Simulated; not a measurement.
**SiAsH3F4: molecular dynamics (part 1 of 3)**

System: SiAsH3F4.
Method: RKS PBE-D4/def2-SVP.

It belongs to a series of runs on one base structure; here: dynamics from the highest image of the converged band.

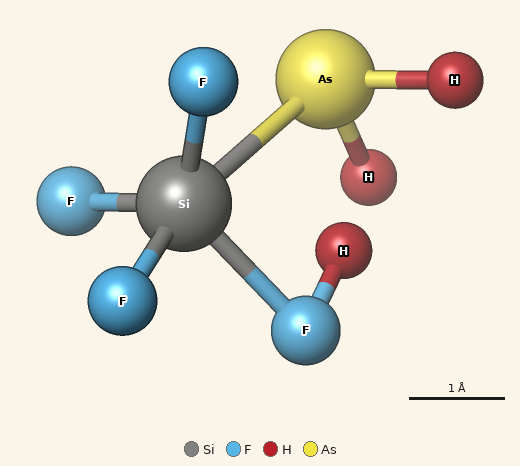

Figure 1. The input geometry (ball-and-stick view, seen at a tilt). Bond lengths as drawn: As–H 1.54 Å, As–Si 2.57 Å, F–H 1.13 Å and F–Si 1.63 to 1.88 Å.

## Input file
```yaml
crystal:
  periodic: [false, false, false]
  atoms:
    - { symbol: Si, position_ang: [-0.900938, -0.537487, 0.156634] }
    - { symbol: F, position_ang: [0.683541, -0.888628, 1.105541] }
    - { symbol: F, position_ang: [-0.999445, -1.360991, -1.241361] }
    - { symbol: F, position_ang: [-1.62243, -1.590088, 1.165234] }
    - { symbol: F, position_ang: [-1.888466, 0.738096, 0.412606] }
    - { symbol: H, position_ang: [1.029843, -0.066426, 0.408709] }
    - { symbol: As, position_ang: [0.620494, 1.171146, -1.017787] }
    - { symbol: H, position_ang: [1.084896, 2.059295, 0.149367] }
    - { symbol: H, position_ang: [1.992605, 0.474985, -1.138942] }
basis:
  gaussian: { orbitals: def2-SVP }
hamiltonian:
  xc: pbe
  dispersion: d4
md:
  timestep: 0.5
  n_steps: 200
  ensemble: nve
  temperature: 300.0
  initial_velocities: maxwell_boltzmann
  seed: 5049
```

Hardware: 4 threads of Arm Neoverse N1, 16 GiB of memory available, shared host.

Command:
```bash
dft run input.yaml --threads 4 --pin off --max-ram 5120MiB --backend cpu --events-out ev --progress --plain --runs-dir out
```

## Output
```
Engine: dft, aarch64-unknown-linux-gnu
Functional definition: PBE
  parameter kappa = 0.804
  parameter beta = 0.06672455060314922
  exchange = pbe_x(kappa = kappa, mu = beta*pi^2/3)
  correlation = pbe_c(beta = beta)
1325 factors; their error is unknown
mean field evaluation 1: about -79592.2885 eV, gradient 5.7e1 eV
mean field evaluation 2: about -79578.2615 eV, gradient 1.1e2 eV
mean field evaluation 4: about -79597.1378 eV, gradient 4.2e0 eV
mean field evaluation 8: about -79597.0777 eV, gradient 1.4e-1 eV
mean field evaluation 16: about -79597.0778 eV, gradient 5.4e-5 eV
mean field -79597.07776662 eV, -2925.1386550862 hartree, gradient 5.4e-5 eV, S^2 0.000000; 0 other end points of the search recorded, 0 dependent functions left out
the calculation of the forces begins
reference -79597.07779604 eV, -2925.1386561674 hartree; 43, 43 occupied and 78, 78 virtual orbitals, 1325 factors
md step     0: t =     0.00 fs  T =   300.0 K  F+E_penalty+E_count = -79597.29504877 eV  E_kin = 0.271446 eV  conserved = -79597.02360277 eV  (27 SCF iters)
these checks for a lower state are left out or cut short: starts, cluster_reference, orbital_swaps, neighbouring_geometries, increment
1325 factors; their error is unknown
mean field -79597.07561227 eV, -2925.1385759152 hartree, gradient 1.5e-5 eV, S^2 0.000000; 0 other end points of the search recorded, 0 dependent functions left out
the calculation of the forces begins
reference -79597.07564168 eV, -2925.1385769959 hartree; 43, 43 occupied and 78, 78 virtual orbitals, 1325 factors
md step     1: t =     0.50 fs  T =   297.4 K  F+E_penalty+E_count = -79597.29271052 eV  E_kin = 0.269101 eV  conserved = -79597.02360912 eV  (30 SCF iters)
[... from here on the SCF iterations and repeated set-up lines of each step are left out, up to the last step ...]
md step     2: t =     1.00 fs  T =   290.1 K  F+E_penalty+E_count = -79597.28604384 eV  E_kin = 0.262451 eV  conserved = -79597.02359259 eV  (30 SCF iters)
md step     3: t =     1.50 fs  T =   278.3 K  F+E_penalty+E_count = -79597.27538903 eV  E_kin = 0.251837 eV  conserved = -79597.02355247 eV  (30 SCF iters)
md step     4: t =     2.00 fs  T =   263.0 K  F+E_penalty+E_count = -79597.26145610 eV  E_kin = 0.237966 eV  conserved = -79597.02349009 eV  (30 SCF iters)
md step     5: t =     2.50 fs  T =   245.2 K  F+E_penalty+E_count = -79597.24529896 eV  E_kin = 0.221889 eV  conserved = -79597.02340976 eV  (30 SCF iters)
md step     6: t =     3.00 fs  T =   226.5 K  F+E_penalty+E_count = -79597.22823857 eV  E_kin = 0.204918 eV  conserved = -79597.02332010 eV  (30 SCF iters)
md step     7: t =     3.50 fs  T =   208.3 K  F+E_penalty+E_count = -79597.21172304 eV  E_kin = 0.188489 eV  conserved = -79597.02323394 eV  (30 SCF iters)
md step     8: t =     4.00 fs  T =   192.3 K  F+E_penalty+E_count = -79597.19712929 eV  E_kin = 0.173964 eV  conserved = -79597.02316554 eV  (30 SCF iters)
md step     9: t =     4.50 fs  T =   179.5 K  F+E_penalty+E_count = -79597.18554071 eV  E_kin = 0.162413 eV  conserved = -79597.02312771 eV  (30 SCF iters)
md step    10: t =     5.00 fs  T =   170.7 K  F+E_penalty+E_count = -79597.17755397 eV  E_kin = 0.154427 eV  conserved = -79597.02312710 eV  (30 SCF iters)
md step    11: t =     5.50 fs  T =   165.8 K  F+E_penalty+E_count = -79597.17317894 eV  E_kin = 0.150017 eV  conserved = -79597.02316185 eV  (30 SCF iters)
md step    12: t =     6.00 fs  T =   164.3 K  F+E_penalty+E_count = -79597.17186761 eV  E_kin = 0.148645 eV  conserved = -79597.02322227 eV  (30 SCF iters)
md step    13: t =     6.50 fs  T =   165.1 K  F+E_penalty+E_count = -79597.17266357 eV  E_kin = 0.149370 eV  conserved = -79597.02329372 eV  (30 SCF iters)
md step    14: t =     7.00 fs  T =   167.0 K  F+E_penalty+E_count = -79597.17442377 eV  E_kin = 0.151062 eV  conserved = -79597.02336147 eV  (30 SCF iters)
md step    15: t =     7.50 fs  T =   168.7 K  F+E_penalty+E_count = -79597.17604529 eV  E_kin = 0.152631 eV  conserved = -79597.02341421 eV  (30 SCF iters)
md step    16: t =     8.00 fs  T =   169.3 K  F+E_penalty+E_count = -79597.17664435 eV  E_kin = 0.153199 eV  conserved = -79597.02344567 eV  (30 SCF iters)
md step    17: t =     8.50 fs  T =   168.2 K  F+E_penalty+E_count = -79597.17566245 eV  E_kin = 0.152208 eV  conserved = -79597.02345435 eV  (30 SCF iters)
md step    18: t =     9.00 fs  T =   165.2 K  F+E_penalty+E_count = -79597.17289986 eV  E_kin = 0.149458 eV  conserved = -79597.02344158 eV  (28 SCF iters)
md step    19: t =     9.50 fs  T =   160.3 K  F+E_penalty+E_count = -79597.16849469 eV  E_kin = 0.145083 eV  conserved = -79597.02341196 eV  (30 SCF iters)
md step    20: t =    10.00 fs  T =   154.2 K  F+E_penalty+E_count = -79597.16285961 eV  E_kin = 0.139488 eV  conserved = -79597.02337126 eV  (30 SCF iters)
md step    21: t =    10.50 fs  T =   147.3 K  F+E_penalty+E_count = -79597.15659410 eV  E_kin = 0.133269 eV  conserved = -79597.02332550 eV  (31 SCF iters)
md step    22: t =    11.00 fs  T =   140.5 K  F+E_penalty+E_count = -79597.15038434 eV  E_kin = 0.127103 eV  conserved = -79597.02328149 eV  (30 SCF iters)
md step    23: t =    11.50 fs  T =   134.4 K  F+E_penalty+E_count = -79597.14489859 eV  E_kin = 0.121653 eV  conserved = -79597.02324589 eV  (30 SCF iters)
md step    24: t =    12.00 fs  T =   129.8 K  F+E_penalty+E_count = -79597.14069069 eV  E_kin = 0.117469 eV  conserved = -79597.02322157 eV  (31 SCF iters)
md step    25: t =    12.50 fs  T =   127.0 K  F+E_penalty+E_count = -79597.13813405 eV  E_kin = 0.114923 eV  conserved = -79597.02321106 eV  (31 SCF iters)
md step    26: t =    13.00 fs  T =   126.2 K  F+E_penalty+E_count = -79597.13738555 eV  E_kin = 0.114171 eV  conserved = -79597.02321442 eV  (31 SCF iters)
md step    27: t =    13.50 fs  T =   127.3 K  F+E_penalty+E_count = -79597.13839101 eV  E_kin = 0.115163 eV  conserved = -79597.02322839 eV  (31 SCF iters)
md step    28: t =    14.00 fs  T =   130.1 K  F+E_penalty+E_count = -79597.14093015 eV  E_kin = 0.117682 eV  conserved = -79597.02324849 eV  (31 SCF iters)
md step    29: t =    14.50 fs  T =   134.2 K  F+E_penalty+E_count = -79597.14468442 eV  E_kin = 0.121415 eV  conserved = -79597.02326976 eV  (31 SCF iters)
md step    30: t =    15.00 fs  T =   139.3 K  F+E_penalty+E_count = -79597.14931283 eV  E_kin = 0.126025 eV  conserved = -79597.02328828 eV  (31 SCF iters)
md step    31: t =    15.50 fs  T =   145.0 K  F+E_penalty+E_count = -79597.15451644 eV  E_kin = 0.131215 eV  conserved = -79597.02330123 eV  (31 SCF iters)
md step    32: t =    16.00 fs  T =   151.2 K  F+E_penalty+E_count = -79597.16008150 eV  E_kin = 0.136773 eV  conserved = -79597.02330801 eV  (30 SCF iters)
md step    33: t =    16.50 fs  T =   157.6 K  F+E_penalty+E_count = -79597.16589170 eV  E_kin = 0.142582 eV  conserved = -79597.02330969 eV  (30 SCF iters)
md step    34: t =    17.00 fs  T =   164.2 K  F+E_penalty+E_count = -79597.17191191 eV  E_kin = 0.148603 eV  conserved = -79597.02330874 eV  (30 SCF iters)
md step    35: t =    17.50 fs  T =   171.1 K  F+E_penalty+E_count = -79597.17814794 eV  E_kin = 0.154838 eV  conserved = -79597.02330947 eV  (30 SCF iters)
md step    36: t =    18.00 fs  T =   178.2 K  F+E_penalty+E_count = -79597.18458740 eV  E_kin = 0.161271 eV  conserved = -79597.02331651 eV  (30 SCF iters)
md step    37: t =    18.50 fs  T =   185.4 K  F+E_penalty+E_count = -79597.19113279 eV  E_kin = 0.167798 eV  conserved = -79597.02333493 eV  (29 SCF iters)
md step    38: t =    19.00 fs  T =   192.5 K  F+E_penalty+E_count = -79597.19753250 eV  E_kin = 0.174164 eV  conserved = -79597.02336883 eV  (30 SCF iters)
md step    39: t =    19.50 fs  T =   198.8 K  F+E_penalty+E_count = -79597.20332459 eV  E_kin = 0.179904 eV  conserved = -79597.02342083 eV  (30 SCF iters)
md step    40: t =    20.00 fs  T =   203.7 K  F+E_penalty+E_count = -79597.20780807 eV  E_kin = 0.184318 eV  conserved = -79597.02348984 eV  (30 SCF iters)
md step    41: t =    20.50 fs  T =   206.1 K  F+E_penalty+E_count = -79597.21007092 eV  E_kin = 0.186502 eV  conserved = -79597.02356903 eV  (29 SCF iters)
md step    42: t =    21.00 fs  T =   205.0 K  F+E_penalty+E_count = -79597.20911015 eV  E_kin = 0.185468 eV  conserved = -79597.02364190 eV  (29 SCF iters)
md step    43: t =    21.50 fs  T =   199.4 K  F+E_penalty+E_count = -79597.20408642 eV  E_kin = 0.180404 eV  conserved = -79597.02368241 eV  (29 SCF iters)
md step    44: t =    22.00 fs  T =   189.1 K  F+E_penalty+E_count = -79597.19471815 eV  E_kin = 0.171060 eV  conserved = -79597.02365811 eV  (29 SCF iters)
md step    45: t =    22.50 fs  T =   174.8 K  F+E_penalty+E_count = -79597.18174329 eV  E_kin = 0.158198 eV  conserved = -79597.02354491 eV  (29 SCF iters)
md step    46: t =    23.00 fs  T =   159.0 K  F+E_penalty+E_count = -79597.16722990 eV  E_kin = 0.143881 eV  conserved = -79597.02334885 eV  (29 SCF iters)
md step    47: t =    23.50 fs  T =   145.1 K  F+E_penalty+E_count = -79597.15441743 eV  E_kin = 0.131293 eV  conserved = -79597.02312437 eV  (30 SCF iters)
md step    48: t =    24.00 fs  T =   136.9 K  F+E_penalty+E_count = -79597.14686164 eV  E_kin = 0.123900 eV  conserved = -79597.02296201 eV  (30 SCF iters)
md step    49: t =    24.50 fs  T =   137.2 K  F+E_penalty+E_count = -79597.14707764 eV  E_kin = 0.124136 eV  conserved = -79597.02294172 eV  (30 SCF iters)
md step    50: t =    25.00 fs  T =   146.2 K  F+E_penalty+E_count = -79597.15537085 eV  E_kin = 0.132292 eV  conserved = -79597.02307922 eV  (30 SCF iters)
md step    51: t =    25.50 fs  T =   161.7 K  F+E_penalty+E_count = -79597.16962178 eV  E_kin = 0.146309 eV  conserved = -79597.02331273 eV  (30 SCF iters)
md step    52: t =    26.00 fs  T =   179.8 K  F+E_penalty+E_count = -79597.18620377 eV  E_kin = 0.162660 eV  conserved = -79597.02354398 eV  (30 SCF iters)
md step    53: t =    26.50 fs  T =   196.4 K  F+E_penalty+E_count = -79597.20144617 eV  E_kin = 0.177750 eV  conserved = -79597.02369617 eV  (30 SCF iters)
md step    54: t =    27.00 fs  T =   209.0 K  F+E_penalty+E_count = -79597.21281377 eV  E_kin = 0.189070 eV  conserved = -79597.02374387 eV  (30 SCF iters)
md step    55: t =    27.50 fs  T =   216.2 K  F+E_penalty+E_count = -79597.21935451 eV  E_kin = 0.195652 eV  conserved = -79597.02370268 eV  (30 SCF iters)
md step    56: t =    28.00 fs  T =   218.7 K  F+E_penalty+E_count = -79597.22150714 eV  E_kin = 0.197899 eV  conserved = -79597.02360799 eV  (30 SCF iters)
md step    57: t =    28.50 fs  T =   217.8 K  F+E_penalty+E_count = -79597.22059856 eV  E_kin = 0.197105 eV  conserved = -79597.02349308 eV  (29 SCF iters)
md step    58: t =    29.00 fs  T =   215.5 K  F+E_penalty+E_count = -79597.21833991 eV  E_kin = 0.194959 eV  conserved = -79597.02338048 eV  (30 SCF iters)
md step    59: t =    29.50 fs  T =   213.5 K  F+E_penalty+E_count = -79597.21646627 eV  E_kin = 0.193185 eV  conserved = -79597.02328157 eV  (30 SCF iters)
md step    60: t =    30.00 fs  T =   213.7 K  F+E_penalty+E_count = -79597.21653712 eV  E_kin = 0.193336 eV  conserved = -79597.02320070 eV  (29 SCF iters)
md step    61: t =    30.50 fs  T =   217.4 K  F+E_penalty+E_count = -79597.21984608 eV  E_kin = 0.196707 eV  conserved = -79597.02313924 eV  (30 SCF iters)
md step    62: t =    31.00 fs  T =   225.8 K  F+E_penalty+E_count = -79597.22737640 eV  E_kin = 0.204275 eV  conserved = -79597.02310105 eV  (30 SCF iters)
md step    63: t =    31.50 fs  T =   239.4 K  F+E_penalty+E_count = -79597.23973791 eV  E_kin = 0.216644 eV  conserved = -79597.02309393 eV  (30 SCF iters)
md step    64: t =    32.00 fs  T =   258.5 K  F+E_penalty+E_count = -79597.25704671 eV  E_kin = 0.233915 eV  conserved = -79597.02313125 eV  (30 SCF iters)
md step    65: t =    32.50 fs  T =   282.4 K  F+E_penalty+E_count = -79597.27872470 eV  E_kin = 0.255493 eV  conserved = -79597.02323214 eV  (29 SCF iters)
md step    66: t =    33.00 fs  T =   309.2 K  F+E_penalty+E_count = -79597.30323055 eV  E_kin = 0.279813 eV  conserved = -79597.02341760 eV  (29 SCF iters)
md step    67: t =    33.50 fs  T =   336.1 K  F+E_penalty+E_count = -79597.32780021 eV  E_kin = 0.304104 eV  conserved = -79597.02369639 eV  (28 SCF iters)
md step    68: t =    34.00 fs  T =   358.5 K  F+E_penalty+E_count = -79597.34840409 eV  E_kin = 0.324363 eV  conserved = -79597.02404111 eV  (28 SCF iters)
md step    69: t =    34.50 fs  T =   371.3 K  F+E_penalty+E_count = -79597.36028563 eV  E_kin = 0.335931 eV  conserved = -79597.02435497 eV  (28 SCF iters)
md step    70: t =    35.00 fs  T =   370.3 K  F+E_penalty+E_count = -79597.35952161 eV  E_kin = 0.335061 eV  conserved = -79597.02446099 eV  (28 SCF iters)
md step    71: t =    35.50 fs  T =   355.3 K  F+E_penalty+E_count = -79597.34565282 eV  E_kin = 0.321480 eV  conserved = -79597.02417247 eV  (27 SCF iters)
md step    72: t =    36.00 fs  T =   332.4 K  F+E_penalty+E_count = -79597.32420687 eV  E_kin = 0.300727 eV  conserved = -79597.02347958 eV  (28 SCF iters)
md step    73: t =    36.50 fs  T =   313.5 K  F+E_penalty+E_count = -79597.30639579 eV  E_kin = 0.283673 eV  conserved = -79597.02272270 eV  (28 SCF iters)
md step    74: t =    37.00 fs  T =   311.0 K  F+E_penalty+E_count = -79597.30382059 eV  E_kin = 0.281377 eV  conserved = -79597.02244407 eV  (29 SCF iters)
md step    75: t =    37.50 fs  T =   329.0 K  F+E_penalty+E_count = -79597.32062266 eV  E_kin = 0.297727 eV  conserved = -79597.02289569 eV  (29 SCF iters)
md step    76: t =    38.00 fs  T =   360.5 K  F+E_penalty+E_count = -79597.34996472 eV  E_kin = 0.326204 eV  conserved = -79597.02376069 eV  (29 SCF iters)
md step    77: t =    38.50 fs  T =   391.4 K  F+E_penalty+E_count = -79597.37858107 eV  E_kin = 0.354102 eV  conserved = -79597.02447889 eV  (29 SCF iters)
md step    78: t =    39.00 fs  T =   409.2 K  F+E_penalty+E_count = -79597.39498106 eV  E_kin = 0.370253 eV  conserved = -79597.02472844 eV  (28 SCF iters)
md step    79: t =    39.50 fs  T =   408.9 K  F+E_penalty+E_count = -79597.39450875 eV  E_kin = 0.369967 eV  conserved = -79597.02454186 eV  (27 SCF iters)
md step    80: t =    40.00 fs  T =   392.5 K  F+E_penalty+E_count = -79597.37927159 eV  E_kin = 0.355152 eV  conserved = -79597.02411944 eV  (29 SCF iters)
md step    81: t =    40.50 fs  T =   366.6 K  F+E_penalty+E_count = -79597.35532845 eV  E_kin = 0.331680 eV  conserved = -79597.02364880 eV  (29 SCF iters)
md step    82: t =    41.00 fs  T =   338.8 K  F+E_penalty+E_count = -79597.32981397 eV  E_kin = 0.306572 eV  conserved = -79597.02324175 eV  (29 SCF iters)
md step    83: t =    41.50 fs  T =   316.2 K  F+E_penalty+E_count = -79597.30909406 eV  E_kin = 0.286149 eV  conserved = -79597.02294551 eV  (29 SCF iters)
md step    84: t =    42.00 fs  T =   304.0 K  F+E_penalty+E_count = -79597.29787361 eV  E_kin = 0.275094 eV  conserved = -79597.02277977 eV  (28 SCF iters)
md step    85: t =    42.50 fs  T =   305.1 K  F+E_penalty+E_count = -79597.29879315 eV  E_kin = 0.276034 eV  conserved = -79597.02275893 eV  (29 SCF iters)
md step    86: t =    43.00 fs  T =   319.7 K  F+E_penalty+E_count = -79597.31215860 eV  E_kin = 0.289255 eV  conserved = -79597.02290357 eV  (29 SCF iters)
md step    87: t =    43.50 fs  T =   345.3 K  F+E_penalty+E_count = -79597.33564768 eV  E_kin = 0.312414 eV  conserved = -79597.02323342 eV  (29 SCF iters)
md step    88: t =    44.00 fs  T =   376.2 K  F+E_penalty+E_count = -79597.36410286 eV  E_kin = 0.340361 eV  conserved = -79597.02374182 eV  (28 SCF iters)
md step    89: t =    44.50 fs  T =   403.9 K  F+E_penalty+E_count = -79597.38982539 eV  E_kin = 0.365481 eV  conserved = -79597.02434389 eV  (28 SCF iters)
md step    90: t =    45.00 fs  T =   419.2 K  F+E_penalty+E_count = -79597.40411717 eV  E_kin = 0.379297 eV  conserved = -79597.02482007 eV  (28 SCF iters)
md step    91: t =    45.50 fs  T =   415.5 K  F+E_penalty+E_count = -79597.40078821 eV  E_kin = 0.375958 eV  conserved = -79597.02483049 eV  (28 SCF iters, 3 dispersion substeps)
md step    92: t =    46.00 fs  T =   394.6 K  F+E_penalty+E_count = -79597.38114138 eV  E_kin = 0.357014 eV  conserved = -79597.02412773 eV  (28 SCF iters, 3 dispersion substeps)
md step    93: t =    46.50 fs  T =   369.3 K  F+E_penalty+E_count = -79597.35706593 eV  E_kin = 0.334117 eV  conserved = -79597.02294887 eV  (29 SCF iters, 3 dispersion substeps)
md step    94: t =    47.00 fs  T =   358.9 K  F+E_penalty+E_count = -79597.34682387 eV  E_kin = 0.324705 eV  conserved = -79597.02211902 eV  (29 SCF iters, 3 dispersion substeps)
```

Run time: the PBE-D4/def2-SVP dynamics run behind this (9 atoms in its input) took 6.6 min (wall time) on 4 threads of Arm Neoverse N1. The machine was shared, so the time is rough. The program was a development build.
